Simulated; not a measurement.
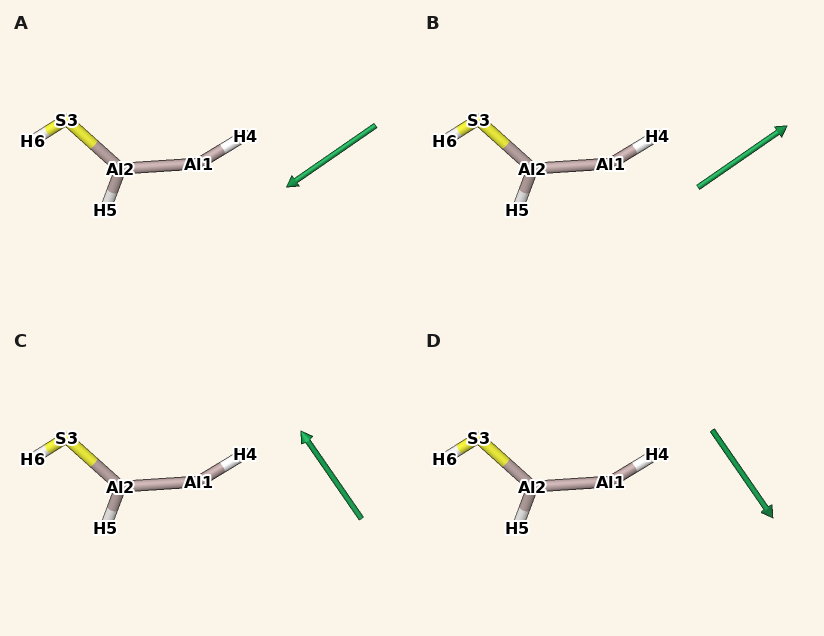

The same molecule four times, each with an arrow. State: neutral, doublet. The geometry was computed by an optimisation with PBE0-D4/def2-TZVP. No frequency run is at hand to confirm it as a minimum. Properties computed with UKS PBE0-D4/def2-TZVP.

**Which arrow points along the dipole moment, from the negative to the positive end?**

D. The dipole moment is 1.00 D; it points from the side of S3, H6 to the side of H4 (the outermost atoms at the two ends).

Timing: the PBE0-D4/def2-TZVP relaxation behind this (6 atoms in its input) took 3 min of wall time on 2 threads of Intel Xeon Platinum 8259CL. The host was shared, and the program was a development build.
